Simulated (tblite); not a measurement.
C2H8AlAsS: geometry relaxation

System: C2H8AlAsS.
Method: GFN2-xTB geometry optimisation, gas phase (tblite 0.8.0).

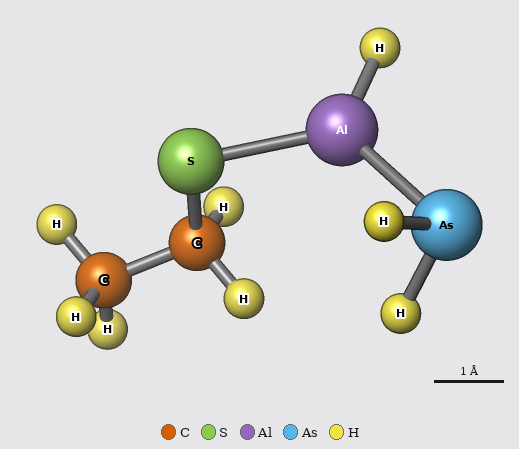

**Figure 1.** The input geometry (ball-and-stick view, seen at a tilt). Sticks mark near contacts. Bond lengths as drawn: Al–As 2.43 Å, Al–H 1.60 Å, Al–S 2.27 Å, As–H 1.57 Å, C–C 1.51 Å, C–H 1.11 to 1.12 Å and C–S 1.84 Å.

## Input file
```
{"job": {"xc": "GFN2-xTB", "basis": "xTB", "kind": "relax"}, "charge": 0, "multiplicity": 1}
C     -2.168500    -0.118200    -1.046300
C     -1.007900     0.172000    -0.130400
S     -0.116500    -1.387500     0.263700
Al     1.436500    -0.390900     1.578200
As     3.456700     0.537900     0.589800
H     -2.713100     0.831800    -1.277200
H     -1.815500    -0.559100    -1.999800
H     -2.882300    -0.810300    -0.553100
H     -0.304500     0.874200    -0.619400
H     -1.385800     0.623700     0.823000
H      1.168700    -0.241000     3.151500
H      3.701300    -0.760300    -0.254200
H      2.626400     1.228300    -0.543600
```

The first line tells a small driver script what to run in tblite; the rest is the geometry in Å.

Run as:
```bash
OMP_NUM_THREADS=1 python <driver script> task.json out
```

## The program's output
```
step      E/eV     max force
  0    -409.47363    0.933
  1    -409.53496    0.579
  2    -409.57205    0.436
  3    -409.58919    0.368
  4    -409.60969    0.379
  5    -409.62600    0.411
  6    -409.64155    0.323
  7    -409.64881    0.236
  8    -409.65344    0.206
  9    -409.65654    0.199
 10    -409.65915    0.174
 11    -409.66136    0.131
 12    -409.66314    0.113
 13    -409.66445    0.091
 14    -409.66544    0.087
 15    -409.66621    0.081
 16    -409.66674    0.066
 17    -409.66705    0.040
 18    -409.66729    0.050
 19    -409.66760    0.065
 20    -409.66809    0.082
 21    -409.66878    0.093
 22    -409.66949    0.090
 23    -409.66998    0.064
 24    -409.67029    0.059
 25    -409.67052    0.058
 26    -409.67070    0.054
 27    -409.67083    0.044
 28    -409.67093    0.031
 29    -409.67101    0.031
 30    -409.67110    0.041
 31    -409.67121    0.036
 32    -409.67130    0.026
 33    -409.67139    0.024
 34    -409.67147    0.026
 35    -409.67157    0.035
 36    -409.67167    0.032
 37    -409.67174    0.023
 38    -409.67177    0.013
 39    -409.67179    0.013
 40    -409.67181    0.016
 41    -409.67184    0.020
 42    -409.67187    0.018
 43    -409.67191    0.019
 44    -409.67195    0.017
 45    -409.67198    0.016
 46    -409.67201    0.016
 47    -409.67206    0.022
 48    -409.67213    0.025
 49    -409.67220    0.024
 50    -409.67227    0.023
 51    -409.67235    0.021
 52    -409.67245    0.032
 53    -409.67265    0.044
 54    -409.67307    0.056
 55    -409.67372    0.081
 56    -409.67439    0.078
 57    -409.67560    0.093
 58    -409.67645    0.157
 59    -409.67735    0.180
 60    -409.67920    0.130
 61    -409.68154    0.164
 62    -409.68308    0.123
 63    -409.68430    0.259
 64    -409.68672    0.099
 65    -409.68841    0.085
 66    -409.69082    0.167
 67    -409.69334    0.145
 68    -409.69720    0.181
 69    -409.70103    0.141
 70    -409.70214    0.298
 71    -409.70447    0.120
 72    -409.70557    0.142
 73    -409.70873    0.119
 74    -409.71161    0.208
 75    -409.71543    0.220
 76    -409.72202    0.266
 77    -409.72377    0.357
 78    -409.73051    0.272
 79    -409.73449    0.176
 80    -409.74077    0.179
 81    -409.74538    0.222
 82    -409.74880    0.155
 83    -409.74895    0.349
 84    -409.75468    0.162
 85    -409.75805    0.150
 86    -409.76675    0.280
 87    -409.77144    0.211
 88    -409.77693    0.243
 89    -409.78364    0.185
 90    -409.77841    0.513
 91    -409.79057    0.165
 92    -409.79240    0.132
 93    -409.79430    0.070
 94    -409.79525    0.071
 95    -409.79629    0.077
 96    -409.79720    0.063
 97    -409.79786    0.062
 98    -409.79871    0.072
 99    -409.79987    0.072
100    -409.80115    0.074
101    -409.80210    0.075
102    -409.80276    0.069
103    -409.80336    0.061
104    -409.80414    0.069
105    -409.80516    0.083
106    -409.80612    0.072
107    -409.80677    0.058
108    -409.80718    0.050
109    -409.80751    0.048
110    -409.80789    0.061
111    -409.80831    0.061
112    -409.80873    0.054
113    -409.80917    0.043
114    -409.80961    0.047
115    -409.81011    0.050
116    -409.81088    0.071
117    -409.81227    0.103
118    -409.81454    0.127
119    -409.81747    0.122
120    -409.82048    0.114
121    -409.82226    0.104
122    -409.82326    0.108
123    -409.82467    0.075
124    -409.82579    0.052
125    -409.82636    0.053
126    -409.82669    0.059
127    -409.82714    0.050
128    -409.82760    0.040
129    -409.82797    0.043
130    -409.82831    0.056
131    -409.82876    0.068
132    -409.82935    0.073
133    -409.82989    0.054
134    -409.83034    0.047
135    -409.83074    0.061
136    -409.83135    0.072
137    -409.83216    0.092
138    -409.83307    0.087
139    -409.83379    0.073
140    -409.83437    0.069
141    -409.83490    0.063
142    -409.83567    0.060
143    -409.83640    0.069
144    -409.83717    0.061
145    -409.83778    0.061
146    -409.83831    0.055
147    -409.83887    0.060
148    -409.83950    0.060
149    -409.84005    0.061
150    -409.84057    0.077
151    -409.84128    0.079
152    -409.84347    0.094
153    -409.84564    0.119
154    -409.84796    0.103
155    -409.84901    0.102
156    -409.84844    0.219
157    -409.85043    0.078
158    -409.85099    0.071
159    -409.85201    0.075
160    -409.85242    0.047
161    -409.85267    0.034
162    -409.85283    0.026
163    -409.85300    0.025
164    -409.85317    0.035
165    -409.85340    0.054
166    -409.85378    0.070
167    -409.85436    0.080
168    -409.85509    0.079
169    -409.85571    0.095
170    -409.85632    0.060
171    -409.85677    0.046
172    -409.85729    0.040
173    -409.85749    0.031
174    -409.85763    0.027
175    -409.85776    0.028
176    -409.85784    0.027
177    -409.85794    0.020
178    -409.85800    0.014
179    -409.85803    0.010
180    -409.85805    0.011
181    -409.85808    0.012
182    -409.85812    0.014
183    -409.85816    0.016
184    -409.85819    0.014
185    -409.85822    0.013
186    -409.85824    0.011
187    -409.85828    0.014
188    -409.85831    0.013
189    -409.85835    0.018
190    -409.85840    0.023
191    -409.85848    0.026
192    -409.85860    0.023
193    -409.85873    0.028
194    -409.85886    0.031
195    -409.85899    0.039
196    -409.85912    0.042
197    -409.85924    0.034
198    -409.85936    0.026
199    -409.85945    0.022
200    -409.85950    0.018
201    -409.85953    0.011
202    -409.85954    0.006
203    -409.85955    0.005
204    -409.85955    0.005
205    -409.85956    0.007
206    -409.85956    0.005
207    -409.85956    0.004
208    -409.85957    0.005
209    -409.85957    0.005
210    -409.85958    0.006
211    -409.85958    0.006
212    -409.85959    0.007
213    -409.85961    0.009
214    -409.85962    0.010
215    -409.85964    0.010
216    -409.85966    0.011
217    -409.85968    0.013
218    -409.85971    0.014
219    -409.85975    0.018
220    -409.85979    0.022
221    -409.85985    0.021
222    -409.85990    0.014
223    -409.85996    0.014
224    -409.85999    0.014
225    -409.86001    0.010
226    -409.86003    0.009
227    -409.86005    0.008
228    -409.86006    0.008
229    -409.86007    0.006
230    -409.86007    0.005
231    -409.86008    0.004
232    -409.86008    0.004
233    -409.86008    0.003
```

## Trajectory as extended XYZ (Å, eV, eV/Å), 12 frames, from step=0 to step=233
```
13
Properties=species:S:1:pos:R:3:forces:R:3 step=0 energy=-409.47363
C    -2.1685   -0.1182   -1.0463   -0.7900   0.1490  -0.4740
C    -1.0079    0.1720   -0.1304   -0.1120   0.7420   0.4390
S    -0.1165   -1.3875    0.2637    0.4980   0.0880   0.5870
Al    1.4365   -0.3909    1.5782   -0.1320  -0.1560  -0.2870
As    3.4567    0.5379    0.5898    0.0370  -0.0890  -0.3050
H    -2.7131    0.8318   -1.2772    0.4080  -0.7330   0.1440
H    -1.8155   -0.5591   -1.9998   -0.2580   0.1800   0.6120
H    -2.8823   -0.8103   -0.5531    0.4800   0.3540  -0.4060
H    -0.3045    0.8742   -0.6194   -0.2200  -0.2150   0.2620
H    -1.3858    0.6237    0.8230    0.3490  -0.2690  -0.6410
H     1.1687   -0.2410    3.1515   -0.0910  -0.1170  -0.4680
H     3.7013   -0.7603   -0.2542   -0.3350   0.5140   0.2350
H     2.6264    1.2283   -0.5436    0.1660  -0.4470   0.3030
13
Properties=species:S:1:pos:R:3:forces:R:3 step=21 energy=-409.66878
C    -2.1622   -0.1204   -1.0363   -0.0370   0.0170  -0.0210
C    -1.0149    0.2162   -0.1086    0.0490  -0.0160   0.0540
S    -0.0894   -1.3371    0.3293   -0.0450  -0.0290  -0.0720
Al    1.5105   -0.3715    1.4942    0.0360   0.0280   0.0810
As    3.5295    0.5703    0.5800    0.0030  -0.0010  -0.0370
H    -2.7094    0.7857   -1.2897   -0.0090   0.0180  -0.0160
H    -1.7906   -0.5760   -1.9504    0.0190  -0.0080  -0.0020
H    -2.8448   -0.8187   -0.5592    0.0200  -0.0150   0.0250
H    -0.3137    0.9044   -0.5887   -0.0260   0.0150   0.0000
H    -1.3789    0.6612    0.8191   -0.0070  -0.0030  -0.0240
H     1.0812   -0.3093    2.9887   -0.0010   0.0030  -0.0060
H     3.5919   -0.7273   -0.2099   -0.0200   0.0270   0.0050
H     2.5862    1.1230   -0.4863    0.0180  -0.0350   0.0120
13
Properties=species:S:1:pos:R:3:forces:R:3 step=42 energy=-409.67187
C    -2.1565   -0.1214   -1.0340    0.0020  -0.0030   0.0000
C    -1.0096    0.2264   -0.1070   -0.0130   0.0070  -0.0100
S    -0.0449   -1.3125    0.2816    0.0110  -0.0080   0.0030
Al    1.5209   -0.3533    1.5102   -0.0160  -0.0080   0.0010
As    3.5367    0.5644    0.5622    0.0020   0.0080  -0.0040
H    -2.7134    0.7776   -1.2928   -0.0060   0.0010   0.0100
H    -1.7782   -0.5772   -1.9457    0.0080   0.0020  -0.0010
H    -2.8265   -0.8279   -0.5510   -0.0030  -0.0020   0.0000
H    -0.3356    0.9459   -0.5790    0.0070   0.0040   0.0020
H    -1.3793    0.6418    0.8311   -0.0050   0.0020   0.0080
H     1.0573   -0.3062    2.9941    0.0010   0.0070  -0.0110
H     3.5585   -0.7495   -0.1979    0.0010  -0.0050   0.0010
H     2.5661    1.0925   -0.4894    0.0100  -0.0050   0.0030
13
Properties=species:S:1:pos:R:3:forces:R:3 step=63 energy=-409.68430
C    -2.1701   -0.1147   -1.0148   -0.1640  -0.0740  -0.0960
C    -1.0621    0.1979   -0.0355    0.0750   0.0010   0.1030
S     0.0683   -1.2744    0.1021    0.0320   0.1150  -0.0110
Al    1.5042   -0.2003    1.3977   -0.0730  -0.0200  -0.0190
As    3.6557    0.4792    0.5628   -0.0260  -0.0240  -0.0620
H    -2.8961    0.7038   -1.0311    0.1300  -0.1260  -0.0640
H    -1.7612   -0.2641   -2.0192   -0.1230   0.0370   0.2250
H    -2.6800   -1.0307   -0.7067    0.0570   0.1360  -0.0960
H    -0.4819    1.0669   -0.3678   -0.0060  -0.0700   0.0330
H    -1.4633    0.3966    0.9617    0.0080   0.0060  -0.0500
H     0.8281    0.0536    2.7816    0.0250   0.0100  -0.0590
H     3.6220   -0.9362    0.0011    0.0170   0.0510   0.0120
H     2.8321    0.9230   -0.6496    0.0460  -0.0420   0.0830
13
Properties=species:S:1:pos:R:3:forces:R:3 step=84 energy=-409.75468
C    -2.2985   -0.0757   -0.9660   -0.0250  -0.0060   0.0190
C    -1.2368    0.0151    0.1100   -0.0010   0.0300  -0.0510
S     0.2375   -1.0308   -0.3016    0.0110   0.0850  -0.0220
Al    1.5691    0.1963    0.9647    0.0080   0.1070   0.0380
As    3.9568    0.2773    0.7381   -0.0570  -0.0420  -0.0210
H    -3.2049    0.4190   -0.6173    0.0100  -0.0200  -0.0340
H    -1.9727    0.4058   -1.8839    0.0530  -0.0470  -0.0300
H    -2.5218   -1.1193   -1.1752   -0.0270   0.0210  -0.0340
H    -0.8998    1.0532    0.2400   -0.0940  -0.1210   0.0520
H    -1.6278   -0.3684    1.0503   -0.0120   0.0580   0.0990
H     0.6875    1.0125    1.9706    0.0700  -0.0490  -0.0020
H     3.7598   -1.2222    0.5751    0.0080   0.0090  -0.0280
H     3.5471    0.4379   -0.7224    0.0560  -0.0260   0.0140
13
Properties=species:S:1:pos:R:3:forces:R:3 step=105 energy=-409.80516
C    -2.3572   -0.0632   -0.9638    0.0250   0.0020   0.0010
C    -1.3376   -0.0901    0.1568    0.0480  -0.0310   0.0040
S     0.2952   -0.7085   -0.4580    0.0390   0.0350   0.0620
Al    1.6715    0.4511    0.8343   -0.0490   0.0030  -0.0670
As    4.0574    0.1506    0.8053   -0.0280   0.0110   0.0690
H    -3.2958    0.3396   -0.5870   -0.0120   0.0110  -0.0300
H    -2.0069    0.5571   -1.7865   -0.0190  -0.0030   0.0260
H    -2.5335   -1.0682   -1.3413    0.0300   0.0180  -0.0040
H    -1.1877    0.9085    0.5785    0.0080  -0.0260   0.0030
H    -1.6495   -0.7728    0.9466   -0.0210   0.0060   0.0110
H     0.8292    1.4364    1.7035    0.0190  -0.0030  -0.0010
H     3.6650   -1.3155    0.7870   -0.0080  -0.0170  -0.0100
H     3.8457    0.1756   -0.6930   -0.0330  -0.0070  -0.0630
13
Properties=species:S:1:pos:R:3:forces:R:3 step=127 energy=-409.82714
C    -2.2633   -0.0284   -0.9483   -0.0180   0.0170   0.0120
C    -1.3509   -0.2010    0.2496   -0.0190  -0.0400   0.0230
S     0.3035   -0.8381   -0.2559   -0.0130   0.0090  -0.0040
Al    1.6563    0.5923    0.7457    0.0140  -0.0020  -0.0330
As    4.0090    0.1193    0.7512    0.0290   0.0220   0.0100
H    -3.2620    0.2499   -0.6135    0.0190   0.0000   0.0040
H    -1.8900    0.7483   -1.6107    0.0380   0.0010  -0.0200
H    -2.3276   -0.9592   -1.5069    0.0000   0.0020  -0.0060
H    -1.2068    0.7450    0.7801    0.0040   0.0280   0.0060
H    -1.7556   -0.9411    0.9386   -0.0290  -0.0150   0.0100
H     0.8496    1.8015    1.3101   -0.0110  -0.0310   0.0020
H     3.5020   -1.3058    0.8821   -0.0160   0.0120   0.0070
H     3.7314    0.0178   -0.7399    0.0020  -0.0040  -0.0120
13
Properties=species:S:1:pos:R:3:forces:R:3 step=148 energy=-409.83950
C    -2.1312    0.0243   -0.9249    0.0430  -0.0180   0.0010
C    -1.4104   -0.2967    0.3704   -0.0290   0.0370  -0.0060
S     0.2284   -1.0699    0.0489    0.0120   0.0100   0.0090
Al    1.5748    0.5872    0.6198    0.0340  -0.0180  -0.0150
As    3.9521    0.2491    0.6012   -0.0030  -0.0190   0.0430
H    -3.1507    0.3388   -0.7107    0.0000   0.0440  -0.0100
H    -1.6146    0.8193   -1.4617   -0.0190  -0.0100   0.0200
H    -2.1633   -0.8546   -1.5640   -0.0170  -0.0230  -0.0100
H    -1.2519    0.6131    0.9609   -0.0130  -0.0400   0.0080
H    -1.9695   -1.0214    0.9617    0.0120   0.0040  -0.0130
H     0.7329    1.8297    1.0310   -0.0150   0.0190  -0.0030
H     3.4596   -1.1576    0.9175    0.0520   0.0220  -0.0110
H     3.7396   -0.0607   -0.8681   -0.0580  -0.0090  -0.0120
13
Properties=species:S:1:pos:R:3:forces:R:3 step=169 energy=-409.85571
C    -1.9110    0.0705   -0.8930    0.0020   0.0500   0.0180
C    -1.4724   -0.3739    0.4896   -0.0890  -0.0120   0.0070
S     0.1580   -1.2264    0.4408    0.0020   0.0270  -0.0030
Al    1.4516    0.5659    0.5376   -0.0150   0.0190   0.0150
As    3.8379    0.3655    0.3686   -0.0340  -0.0500   0.0140
H    -2.9077    0.5128   -0.8418    0.0860  -0.0360  -0.0170
H    -1.2117    0.8144   -1.2855   -0.0350  -0.0260   0.0240
H    -1.9325   -0.7758   -1.5775   -0.0080   0.0290   0.0330
H    -1.3903    0.4809    1.1694   -0.0100  -0.0160  -0.0520
H    -2.1749   -1.0959    0.9085    0.0660   0.0100  -0.0080
H     0.5741    1.8399    0.7464    0.0080  -0.0300  -0.0040
H     3.5128   -1.0152    0.9277    0.0180   0.0540  -0.0310
H     3.4616   -0.1623   -1.0085    0.0100  -0.0190   0.0050
13
Properties=species:S:1:pos:R:3:forces:R:3 step=190 energy=-409.85840
C    -1.8420    0.0813   -0.8823   -0.0030  -0.0040   0.0110
C    -1.4911   -0.3903    0.5140    0.0100  -0.0080   0.0190
S     0.1484   -1.2261    0.5532    0.0000   0.0020  -0.0080
Al    1.4173    0.5840    0.5227    0.0090  -0.0020   0.0050
As    3.7955    0.3768    0.2734   -0.0030   0.0120   0.0050
H    -2.8295    0.5400   -0.8806   -0.0020  -0.0020  -0.0190
H    -1.1086    0.8185   -1.2205   -0.0060   0.0060   0.0050
H    -1.8389   -0.7530   -1.5800   -0.0020   0.0000  -0.0040
H    -1.4624    0.4516    1.2109    0.0040   0.0010  -0.0030
H    -2.2014   -1.1320    0.8765   -0.0120   0.0050  -0.0060
H     0.5313    1.8483    0.7287    0.0000   0.0020   0.0030
H     3.4942   -0.9635    0.9223    0.0070   0.0010  -0.0030
H     3.3828   -0.2351   -1.0560   -0.0020  -0.0140  -0.0050
13
Properties=species:S:1:pos:R:3:forces:R:3 step=211 energy=-409.85958
C    -1.8241    0.0875   -0.8866    0.0050  -0.0040   0.0010
C    -1.4999   -0.3911    0.5141    0.0030   0.0040   0.0000
S     0.1396   -1.2262    0.5775   -0.0040  -0.0030  -0.0040
Al    1.4118    0.5814    0.5378   -0.0010   0.0040   0.0010
As    3.7783    0.3938    0.1865    0.0030  -0.0020  -0.0010
H    -2.8224    0.5213   -0.9127    0.0030   0.0040   0.0020
H    -1.0995    0.8460   -1.1964   -0.0040   0.0020   0.0030
H    -1.7802   -0.7389   -1.5924   -0.0030  -0.0040  -0.0020
H    -1.4837    0.4470    1.2156   -0.0010   0.0000   0.0010
H    -2.2181   -1.1342    0.8580    0.0030   0.0000  -0.0020
H     0.5359    1.8397    0.8145   -0.0050  -0.0010  -0.0020
H     3.5422   -0.9044    0.9398    0.0010   0.0010   0.0030
H     3.3157   -0.3214   -1.0734   -0.0010  -0.0010  -0.0010
13
Properties=species:S:1:pos:R:3:forces:R:3 step=233 energy=-409.86008
C    -1.8577    0.1058   -0.8815   -0.0020   0.0010  -0.0010
C    -1.4872   -0.4053    0.4959   -0.0010  -0.0020  -0.0020
S     0.1579   -1.2316    0.4872    0.0020   0.0010   0.0000
Al    1.4219    0.5825    0.5028    0.0000   0.0000   0.0000
As    3.7945    0.4026    0.1888   -0.0010  -0.0010  -0.0010
H    -2.8572    0.5377   -0.8638    0.0020   0.0000   0.0010
H    -1.1459    0.8738   -1.1959   -0.0010   0.0000  -0.0010
H    -1.8362   -0.7033   -1.6082    0.0010   0.0000   0.0000
H    -1.4542    0.4152    1.2173    0.0000   0.0010   0.0010
H    -2.1898   -1.1617    0.8427   -0.0010   0.0000   0.0010
H     0.5348    1.8324    0.7832    0.0000   0.0000   0.0000
H     3.5670   -0.8410    1.0325    0.0010   0.0010  -0.0010
H     3.3478   -0.4065   -1.0188    0.0010   0.0010   0.0020
```

## Summary

| quantity | value |
| --- | --- |
| outcome | converged |
| total energy | −409.8601 eV |
| hardware | 1 CPU thread, shared host |
| wall time | 1.2 s |
| peak memory | 0.18 GiB |

Hardware: one thread of Arm Neoverse V2. The machine was shared with other jobs.
